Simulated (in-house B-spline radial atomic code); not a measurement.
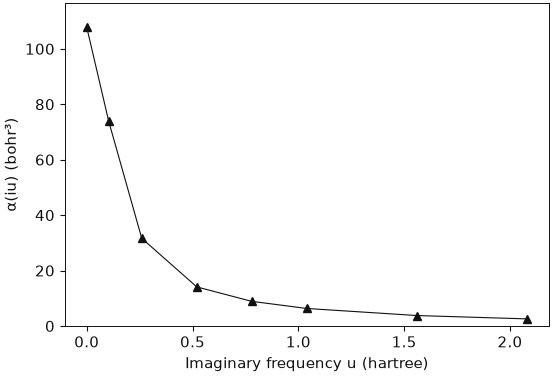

Dipole polarisability at imaginary frequency of Th²⁺, [Rn] 7s². Relativistic RPA on Dirac–Hartree–Fock, no-pair Dirac–Coulomb, finite nucleus, computed with a B-spline radial code. Speed of light scaled by 100.

Question: Describe the response.

Answer: The static dipole polarisability is 108 bohr³; α(iu) falls to half of it near u = 0.16 hartree. The Casimir–Polder integral gives C₆ = 1460 hartree bohr⁶ for two such species.

Limits of the model: not the ground configuration; RPA unstable for a multipole; RPA puts the weak triplet-like excitations of an outer s2 shell too low.

Timing: the calculation behind this took 19 s of wall time on one thread (processor not recorded).
